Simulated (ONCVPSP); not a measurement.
Pseudopotential generation for Hf

Hafnium (Hf, Z = 72), core [Xe] 4f14, reference valence 5d2 6s1.75 6p0.25, valence charge 4. Level asked for: ONCV potential, PBE, scalar-relativistic, made with ONCVPSP 4.0.1.

## What the run reported

- outcome: ended with an error
- hardware: 1 CPU thread, shared host
- wall time: 3.5 s

## Diagnosis

The generator stopped with the message “oncvpsp: lschvkbb ERROR 3 2 100”. In words: the bound-state solver with the separable projectors failed. The 5d radius (0.500 bohr) lies inside the outermost all-electron node (0.666 bohr). It was at work on the d channel when it stopped.

## Input file
```
# ATOM AND REFERENCE CONFIGURATION
# atsym  z   nc   nv     iexc    psfile
  Hf 72.00   12    3        4      upf
#
#   n    l    f
    1    0    2.00
    2    0    2.00
    2    1    6.00
    3    0    2.00
    3    1    6.00
    3    2   10.00
    4    0    2.00
    4    1    6.00
    4    2   10.00
    4    3   14.00
    5    0    2.00
    5    1    6.00
    5    2    2.00
    6    0    1.75
    6    1    0.25
#
# PSEUDOPOTENTIAL AND OPTIMIZATION
# lmax
    2
#
#   l,   rc,      ep,       ncon, nbas, qcut
    0    2.60    0.00    4    7    2.20
    1    2.90    0.00    4    7    2.20
    2    0.50    0.00    5    8   17.80
#
# LOCAL POTENTIAL
# lloc, lpopt,  rc(5),   dvloc0
    4    5    0.35    0.00
#
# VANDERBILT-KLEINMAN-BYLANDER PROJECTORs
# l, nproj, debl
    0    1    1.20
    1    2    0.70
    2    2    3.60
#
# MODEL CORE CHARGE
# icmod, fcfact, rcfact
    0    0.00    0.00
#
# LOG DERIVATIVE ANALYSIS
# epsh1, epsh2, depsh
   -2.00    5.00    0.02
#
# OUTPUT GRID
# rlmax, drl
    6.00    0.01
#
# TEST CONFIGURATIONS
# ncnf
    4
# nvcnf
#   n    l    f
    3
    5    2    2.00
    6    0    2.00
    6    1    0.00
#
    3
    5    2    2.00
    6    0    1.00
    6    1    0.00
#
    3
    5    2    2.00
    6    0    0.00
    6    1    0.00
#
    3
    5    2    1.00
    6    0    0.00
    6    1    0.00
#
```

Run as:
```bash
oncvpsp.x < Hf.dat > Hf.out
```

## Output (extracts)
```
ONCVPSP  (Optimized Norm-Conservinng Vanderbilt PSeudopotential)
scalar-relativistic version 4.0.1

#   n    l    f        energy (Ha)
    1    0    2.00    -2.3993198E+03
    2    0    2.00    -4.1033672E+02
    2    1    6.00    -3.6027177E+02
    3    0    2.00    -9.3507397E+01
    3    1    6.00    -7.8553207E+01
    3    2   10.00    -6.0865462E+01
    4    0    2.00    -1.8849789E+01
    4    1    6.00    -1.3944813E+01
    4    2   10.00    -7.6089322E+00
    4    3   14.00    -6.3257789E-01
    5    0    2.00    -2.4767717E+00
    5    1    6.00    -1.3212803E+00
    5    2    2.00    -1.1026214E-01
    6    0    1.75    -1.9652393E-01
    6    1    0.25    -5.8028505E-02

Reference configufation results
  iterations    37
  all-electron total energy (Ha)   -1.50781825D+04

Begin loop to  construct optimized pseudo wave functions
and semi-local pseudopoentials for all angular momenta

Calculating optimized projector #   1

 for l=   0

    Fraction of norm inside rc  0.261194
    Optimizing pswf for qcut=   2.20 a_B^-1,  ecut=   2.41 Ha
    Residual kinetic energy error=  1.85D-03 Ha

    Energy error per electron        Cutoff
         Ha          eV             Ha
         0.01000     0.27211        1.59
         0.00100     0.02721        2.84
         0.00010     0.00272        8.89
         0.00001     0.00027       13.53

   Wellstate for l =  1  n =  7
     eigenvalue =   0.6420
     asymptotic potential =   1.1420
     half-point radius =  5.6927

Calculating optimized projector #   1

 for l=   1

    Fraction of norm inside rc  0.105190
    Optimizing pswf for qcut=   2.20 a_B^-1,  ecut=   2.43 Ha
    Residual kinetic energy error=  4.77D-04 Ha

    Energy error per electron        Cutoff
         Ha          eV             Ha
         0.01000     0.27211        0.37
         0.00100     0.02721        1.62
         0.00010     0.00272       14.21
         0.00001     0.00027       18.01

Calculating optimized projector #   2

 for l=   1

    Fraction of norm inside rc  0.260720
    Optimizing pswf for qcut=   2.20 a_B^-1,  ecut=   2.43 Ha
    Residual kinetic energy error=  3.85D-02 Ha

    Energy error per electron        Cutoff
         Ha          eV             Ha
         0.01000     0.27211        7.71
         0.00100     0.02721       21.72
         0.00010     0.00272       25.85
         0.00001     0.00027       34.47

   Wellstate for l =  2  n =  6
     eigenvalue =   3.4897
     asymptotic potential =   3.9897
     half-point radius =  1.9304

Calculating optimized projector #   1

 for l=   2

    Fraction of norm inside rc  0.016618
    Optimizing pswf for qcut=  17.81 a_B^-1,  ecut= 158.56 Ha
    Residual kinetic energy error=  2.32D-04 Ha

    Energy error per electron        Cutoff
         Ha          eV             Ha
         0.01000     0.27211       96.99
         0.00100     0.02721      131.95
         0.00010     0.00272      352.03
         0.00001     0.00027      851.52

Calculating optimized projector #   2

 for l=   2

    Fraction of norm inside rc  0.020491
    Optimizing pswf for qcut=  17.81 a_B^-1,  ecut= 158.56 Ha
    Residual kinetic energy error=  1.04D-03 Ha

    Energy error per electron        Cutoff
         Ha          eV             Ha
         0.01000     0.27211      107.27
         0.00100     0.02721      160.31
         0.00010     0.00272      533.68
         0.00001     0.00027     1026.63

Construct Vanderbilt / Kleinmman-Bylander projectors

B matrix Hermiticity error, ll=   1
   1   2    2.0177E-05

  Orthonormal projector coefficients  2.2237E+01  1.3293E+00

B matrix Hermiticity error, ll=   2
   1   2    2.6281E-04

  Orthonormal projector coefficients  2.0228E+02  3.8146E+01
oncvpsp: lschvkbb ERROR   3   2 100
```

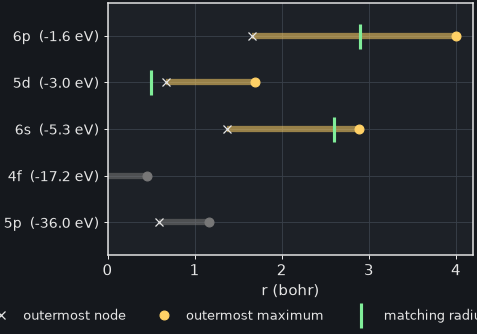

Figure 1. Outer shells of the all-electron reference atom: each bar runs from the outermost node (or the nucleus) to the outermost maximum of u(r); the tick is the radius chosen for the pseudo-wave. Shells without a tick have no pseudo-wave of their own. Levels, nodes and maxima are from ld1.x, scalar-relativistic.

- Radii against the shells: 6s: 2.60 bohr, between node and maximum; 5d: 0.50 bohr, inside the outermost node; 6p: 2.90 bohr, between node and maximum.
